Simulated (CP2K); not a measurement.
# Inner-shell spectrum of 2-carboxyfuran, part 3 of 3

Aim: the absorption lines of gas-phase 2-carboxyfuran (C K edge), atom by atom, and how they depend on functional, basis and the core-level correction.

CP2K 2026.2; core excitations of 2-carboxyfuran by linear-response TDDFT with core-valence separation.

So far. Step 2 (Geometry): The optimisation converged. Bond lengths (Å): O1–C2 1.220, C2–O3 1.373, C2–C4 1.459, C4–C5 1.376, C4–O8 1.378, C5–C6 1.423, C6–C7 1.372, C7–O8 1.365, O–H 0.979, C–H 1.083. Step 4 (GW2X correction, C K edge): Against PBEh(45%) in aug-cc-pVDZ, the leading lines move by +6.54 eV (C2, to 290.02), +5.53 eV (C4, to 288.09), +5.87 eV (C5, to 287.11), +5.98 eV (C6, to 288.06) and +5.79 eV (C7, to 288.17).

**6. Another basis, C K edge**

Level of this step: core excitations by linear-response TDDFT with core-valence separation, all-electron GAPW, PBEh(45%) (CP2K).

Changed: basis from aug-cc-pVDZ to 6-31G*.

run.inp

```
&GLOBAL
  PROJECT mol
  RUN_TYPE ENERGY
  PRINT_LEVEL LOW
  PREFERRED_DIAG_LIBRARY SCALAPACK
&END GLOBAL
&FORCE_EVAL
  &DFT
    BASIS_SET_FILE_NAME EMSL_BASIS_SETS
    POTENTIAL_FILE_NAME POTENTIAL
    AUTO_BASIS RI_XAS MEDIUM
    CHARGE 0
    &MGRID
      CUTOFF 300
      REL_CUTOFF 50
      NGRIDS 5
    &END MGRID
    &QS
      METHOD GAPW
    &END QS
    &POISSON
      PERIODIC NONE
      PSOLVER WAVELET
    &END POISSON
    &SCF
      SCF_GUESS ATOMIC
      EPS_SCF 1.0E-07
      MAX_SCF 60
    &END SCF
    &XC
      &XC_FUNCTIONAL
        &HYB_GGA_XC_PBEH
          _BETA 0.45
        &END HYB_GGA_XC_PBEH
      &END XC_FUNCTIONAL
      &HF
        FRACTION 0.45
        &MEMORY
          MAX_MEMORY 4800
        &END MEMORY
      &END HF
    &END XC
    &XAS_TDP
      &DONOR_STATES
        DEFINE_EXCITED BY_INDEX
        ATOM_LIST 2 4 5 6 7
        STATE_TYPES 1s 1s 1s 1s 1s
        N_SEARCH 8
        LOCALIZE
      &END DONOR_STATES
      TAMM_DANCOFF T
      N_EXCITED 30
      GRID C 150 200
      &KERNEL
        RI_REGION 3
        &XC_FUNCTIONAL
          &HYB_GGA_XC_PBEH
            _BETA 0.45
          &END HYB_GGA_XC_PBEH
        &END XC_FUNCTIONAL
        &EXACT_EXCHANGE
          FRACTION 0.45
        &END EXACT_EXCHANGE
      &END KERNEL
    &END XAS_TDP
    &LOCALIZE
    &END LOCALIZE
  &END DFT
  &SUBSYS
    &CELL
      ABC 15 15 15
      PERIODIC NONE
    &END CELL
    &TOPOLOGY
      &CENTER_COORDINATES
      &END CENTER_COORDINATES
    &END TOPOLOGY
    &COORD
      O     2.250604   -0.720941    1.379978
      C     1.714581   -0.236161    0.396987
      O     2.427639    0.254635   -0.668884
      C     0.279727   -0.092960    0.174187
      C    -0.460886    0.416671   -0.867367
      C    -1.827888    0.283408   -0.495225
      C    -1.828004   -0.298140    0.747180
      O    -0.554596   -0.536833    1.176633
      H     3.365734    0.119733   -0.422887
      H    -0.054802    0.829961   -1.783457
      H    -2.699343    0.578378   -1.068593
      H    -2.612766   -0.597750    1.431447
    &END COORD
    &KIND O
      BASIS_SET 6-31G*
      POTENTIAL ALL
    &END KIND
    &KIND C
      BASIS_SET 6-31G*
      POTENTIAL ALL
    &END KIND
    &KIND H
      BASIS_SET 6-31G*
      POTENTIAL ALL
    &END KIND
  &END SUBSYS
&END FORCE_EVAL
```

On the command line:

```console
$ OMP_NUM_THREADS=2 cp2k.psmp -i run.inp -o run.out
```

Numbers of over 12 decimals in the logs are rounded to 6 here.

Output:

```text
 [... SCF ...]
 Total energy:                                              -418.141405
 [...]
  # Start of calculations for donor state of type 1s for atom   5 of kind C
    The following localized MO(s) have been associated with the donor state(s)
    based on the overlap with the components of a minimal STO basis:
                                             Spin   MO index     overlap(sum)
                                                1          7          0.99728
[...]
Mulliken population analysis retricted to the associated MO(s) yields:
                                                  Spin  MO index     charge
                                                     1         6      0.999
    Calculations done:
    First singlet XAS excitation energy (eV):                282.581810
  !===========================================================================!
  !     End of TDDFPT driven X-rays absorption spectroscopy calculations      !
  !===========================================================================!
 ENERGY| Total FORCE_EVAL ( QS ) energy [hartree]           -418.141405
```

Elapsed: 64 s, on 2 threads of Arm Neoverse V2, shared host; peak memory 1.8 GiB.

Against PBEh(45%) in aug-cc-pVDZ, the leading lines move by +0.11 eV (C2, to 283.59), +0.02 eV (C4, to 282.58), +0.02 eV (C5, to 281.26), +0.07 eV (C6, to 282.15) and +0.02 eV (C7, to 282.40). The next line of C2 over the strength cut lies 5.02 eV higher, against 4.75.

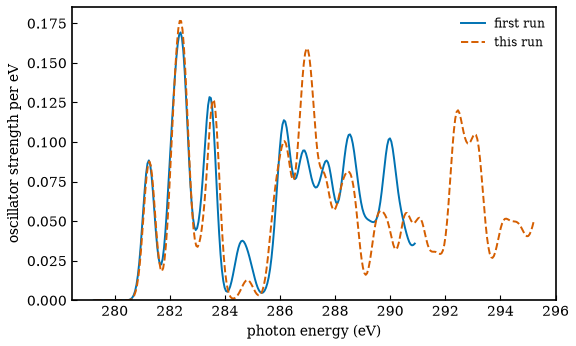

This run beside the first.

**7. Full TDDFT, C K edge**

Changed: the Tamm–Dancoff approximation dropped. The orbitals of the earlier run with this functional and basis are copied in, so most of the SCF is skipped.

run.inp

```
&GLOBAL
  PROJECT mol
  RUN_TYPE ENERGY
  PRINT_LEVEL LOW
  PREFERRED_DIAG_LIBRARY SCALAPACK
&END GLOBAL
&FORCE_EVAL
  &DFT
    BASIS_SET_FILE_NAME EMSL_BASIS_SETS
    POTENTIAL_FILE_NAME POTENTIAL
    AUTO_BASIS RI_XAS MEDIUM
    CHARGE 0
    &MGRID
      CUTOFF 300
      REL_CUTOFF 50
      NGRIDS 5
    &END MGRID
    &QS
      METHOD GAPW
    &END QS
    &POISSON
      PERIODIC NONE
      PSOLVER WAVELET
    &END POISSON
    &SCF
      SCF_GUESS RESTART
      EPS_SCF 1.0E-07
      MAX_SCF 60
    &END SCF
    &XC
      &XC_FUNCTIONAL
        &HYB_GGA_XC_PBEH
          _BETA 0.45
        &END HYB_GGA_XC_PBEH
      &END XC_FUNCTIONAL
      &HF
        FRACTION 0.45
        &MEMORY
          MAX_MEMORY 4800
        &END MEMORY
      &END HF
    &END XC
    &XAS_TDP
      &DONOR_STATES
        DEFINE_EXCITED BY_INDEX
        ATOM_LIST 2 4 5 6 7
        STATE_TYPES 1s 1s 1s 1s 1s
        N_SEARCH 8
        LOCALIZE
      &END DONOR_STATES
      TAMM_DANCOFF F
      N_EXCITED 30
      GRID C 150 200
      &KERNEL
        RI_REGION 3
        &XC_FUNCTIONAL
          &HYB_GGA_XC_PBEH
            _BETA 0.45
          &END HYB_GGA_XC_PBEH
        &END XC_FUNCTIONAL
        &EXACT_EXCHANGE
          FRACTION 0.45
        &END EXACT_EXCHANGE
      &END KERNEL
    &END XAS_TDP
    &LOCALIZE
    &END LOCALIZE
  &END DFT
  &SUBSYS
    &CELL
      ABC 15 15 15
      PERIODIC NONE
    &END CELL
    &TOPOLOGY
      &CENTER_COORDINATES
      &END CENTER_COORDINATES
    &END TOPOLOGY
    &COORD
      O     2.250604   -0.720941    1.379978
      C     1.714581   -0.236161    0.396987
      O     2.427639    0.254635   -0.668884
      C     0.279727   -0.092960    0.174187
      C    -0.460886    0.416671   -0.867367
      C    -1.827888    0.283408   -0.495225
      C    -1.828004   -0.298140    0.747180
      O    -0.554596   -0.536833    1.176633
      H     3.365734    0.119733   -0.422887
      H    -0.054802    0.829961   -1.783457
      H    -2.699343    0.578378   -1.068593
      H    -2.612766   -0.597750    1.431447
    &END COORD
    &KIND O
      BASIS_SET aug-cc-pVDZ
      POTENTIAL ALL
    &END KIND
    &KIND C
      BASIS_SET aug-cc-pVDZ
      POTENTIAL ALL
    &END KIND
    &KIND H
      BASIS_SET aug-cc-pVDZ
      POTENTIAL ALL
    &END KIND
  &END SUBSYS
&END FORCE_EVAL
```

Output:

```text
 [... SCF ...]
 Total energy:                                              -418.212875
 [...]
  # Start of calculations for donor state of type 1s for atom   5 of kind C
    The following localized MO(s) have been associated with the donor state(s)
    based on the overlap with the components of a minimal STO basis:
                                             Spin   MO index     overlap(sum)
                                                1          7          0.97856
[...]
Mulliken population analysis retricted to the associated MO(s) yields:
                                                  Spin  MO index     charge
                                                     1         6      0.985
    Calculations done:
    First singlet XAS excitation energy (eV):                282.557865
  !===========================================================================!
  !     End of TDDFPT driven X-rays absorption spectroscopy calculations      !
  !===========================================================================!
 ENERGY| Total FORCE_EVAL ( QS ) energy [hartree]           -418.212875
```

It took 50 s on 2 threads; peak memory 2.9 GiB.

Against PBEh(45%) in aug-cc-pVDZ, the leading lines move by 0.00 eV (C2, to 283.48), 0.00 eV (C4, to 282.56), -0.01 eV (C5, to 281.23), 0.00 eV (C6, to 282.08) and 0.00 eV (C7, to 282.38).

**8. The C K edge level by level**

```csv
level,exact exchange (%),C2 (eV),C4 (eV),C5 (eV),C6 (eV),C7 (eV)
PBE0,25,278.15,276.64,275.48,276.96*,276.77
PBEh(45%),45,283.48,282.56,281.24,282.08,282.38
PBEh(45%) + GW2X,45,290.02,288.09,287.11,288.06,288.17
```

Leading lines; a star marks one with a weaker line over the strength cut below it.

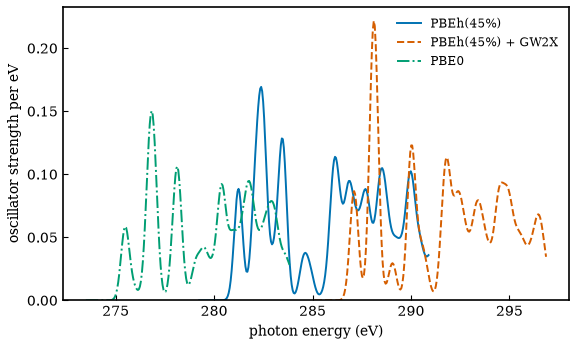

The spectrum at each level.

**9. Summary of results**

| Property | Result |
| --- | --- |
| C 1s ionisation energy, PBEh(45%) + GW2X | C2 296.66, C4 293.58, C5 292.72, C6 292.57 and C7 293.94 eV |
| C K edge, leading lines, PBEh(45%) + GW2X | C2 290.02 eV, C4 288.09 eV, C5 287.11 eV, C6 288.06 eV and C7 288.17 eV |

What this shows: At the C K edge the leading line of C2 moves from 278.1 eV (PBE0) to 283.5 eV (PBEh(45%)); with GW2X it lies at 290.0 eV (PBEh(45%)). At PBEh(45%) + GW2X the leading lines run from C5 (bonded to 2 C and H) to C2 (bonded to C and 2 O) over 2.91 eV. Lines are vertical, at one geometry, with no vibrational structure. GW2X ionisation energies and lines can be off by 1 to 2 eV either way, and a good line position may hide errors that cancel. These values hold no scalar relativity, about 0.1 eV for C 1s. Rydberg lines, and the discretised continuum above threshold, depend on the basis and the box.

[Banner, clock and machine lines of the logs are left out without a mark of their own.]

[Logs are printed without paths, hosts, clocks, repeated set-up lines and the standing remarks that a program may print on its own settings, such as how far it seeks lower states.]

[Hosts, paths, dates, database ids (printed as entryN), source tags and the programs' standing remarks are cut or masked in the printed files.]
